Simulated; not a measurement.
# Calculations on BH₄SCl

**1. Relaxation**

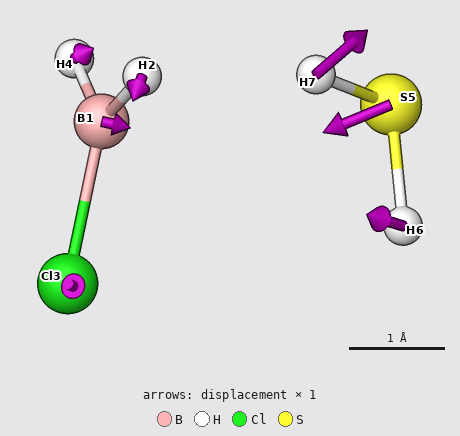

This is a relaxation of BH$_{4}$SCl. The starting structure is drawn; purple arrows show the displacements, at their true length. The two geometries are superimposed by the best rigid fit.

Style: ball-and-stick. Shown face on.

The run was meant to prepare an end point of a later path (reaction) calculation, from a guessed geometry; whether the relaxed structure still is that end point isn't judged here.

The calculation used RKS PBE0-D4/def2-SVP. Settings: no spin polarisation; force threshold 0.03 eV/Å; at most 50 steps.

Question: What happened in the run?

Answer: After 15 accepted moves (16 points after the start) the energy has fallen by 8.85 kcal/mol. Largest force component: 0.78 eV/Å at the start, 0.0069 eV/Å at the end. The line search rejected the trial step at point 8 of the run, counted from 0. The atom that moves furthest after the best rigid fit is H7 (0.88 Å). Largest moves by element: H 0.88 Å, S 0.79 Å, Cl 0.39 Å, B 0.32 Å. Near-neighbour distances that change, for instance: B1–S5 3.085 → 2.073 Å, Cl3–S5 3.916 → 3.028 Å, B1–Cl3 1.745 → 1.826 Å, S5–H7 1.379 → 1.355 Å. New bonds form, among them: B1–S5 (3.09 → 2.07 Å). Among the angles between lasting bonds that change: H2–B1–H4 123.1° → 117.9°, Cl3–B1–H4 118.9° → 114.9°, H2–B1–Cl3 117.7° → 114.9°.

**2. Relaxation**

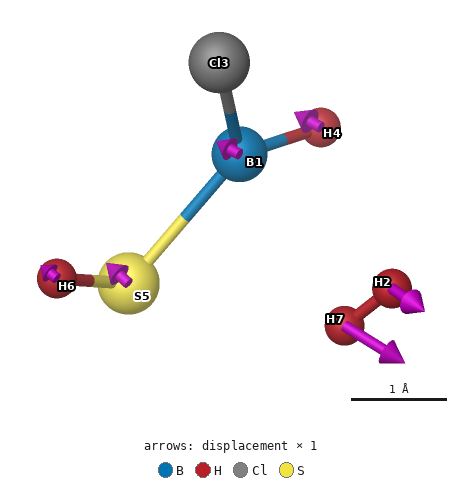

A relaxation of BH4SCl. The starting structure is drawn; purple arrows show the displacements, at their true length. The two geometries are superimposed by the best rigid fit.

A ball-and-stick model, seen at a tilt.

The run was meant to prepare an end point of a later path (reaction) calculation, from a guessed geometry; whether the relaxed structure still is that end point isn't judged here.

Theory: RKS PBE0-D4/def2-SVP. (no spin polarisation; force threshold 0.03 eV/Å; at most 50 steps)

**Atoms of which element are displaced furthest, and by how much?**

Hydrogen: up to 0.79 Å, against 0.35 Å for sulfur.

**What happened in the run?**

After 15 accepted moves (19 points after the start) the energy has fallen by 0.246 eV. Largest force component: 1.9 eV/Å at the start, 0.0029 eV/Å at the end. The line search rejected the trial steps at points 10, 11, 13, 15 of the run, counted from 0. The forces were under the threshold at step 12 (counted from 0), but the run went on from there. The atom that moves furthest after the best rigid fit is H7 (0.79 Å). By element the largest moves are H 0.79 Å, S 0.35 Å, B 0.32 Å, Cl 0.06 Å. Near-neighbour distances that change, for instance: B1–S5 1.850 → 1.779 Å, H2–H7 0.719 → 0.761 Å, B1–Cl3 1.746 → 1.751 Å. Cost: 34 s on 1 thread of Intel(R) Xeon(R) Platinum 8488C (Sapphire Rapids), on a shared host, peak memory 0.15 GiB.

Limits of the set-up: the start holds two separate molecules, 2.2 Å apart at their closest, whose relative position is a soft coordinate.

**3. Path**

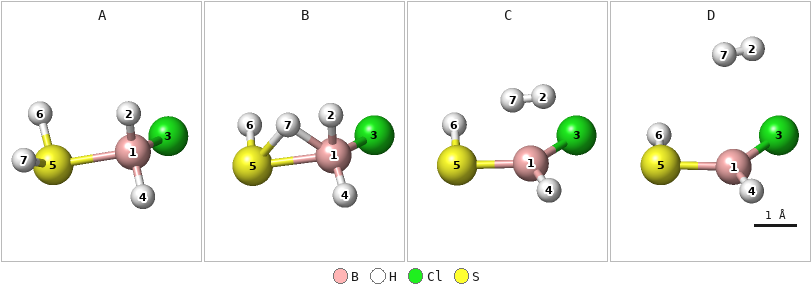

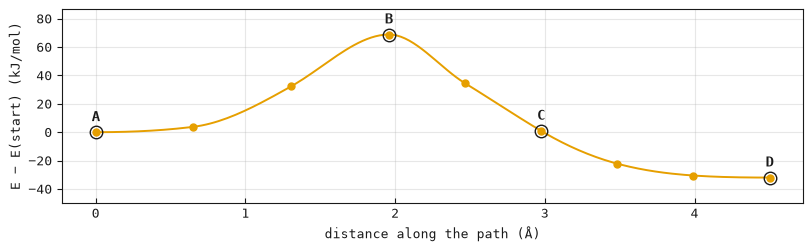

A search for the minimum-energy path of BH4SCl by the nudged elastic band. Images are numbered from 0 (start) to 8 (end). Frames A to D are images 0, 3, 5, 8. A ball-and-stick model, seen from a free direction.

Level of theory: RKS PBE0-D4/def2-SVP. Settings: 7 movable images; climbing image; force threshold 0.05 eV/Å; iteration limit 60; starting path through a guess of the saddle point.

### Describe the mechanism and the energy profile.

Forward barrier 68.8 kJ/mol, backward barrier 100.8 kJ/mol, with image 3 at the top; the reaction energy is −32.0 kJ/mol. Breaking: B1–H2 (1.21 → 1.29 at the top → 3.26 Å), S5–H7 (1.35 → 1.61 at the top → 3.67 Å). Forming: H2–H7 (2.80 → 1.13 at the top → 0.76 Å). The band converged in 11 iterations, with a climbing image at the top. At the top, the vibrational analysis gives one imaginary mode (772i cm⁻¹), as a transition state must have.

The run took 2.2 min on 1 thread of Intel(R) Xeon(R) Platinum 8488C (Sapphire Rapids), with other jobs on the host, peak memory 0.15 GiB.
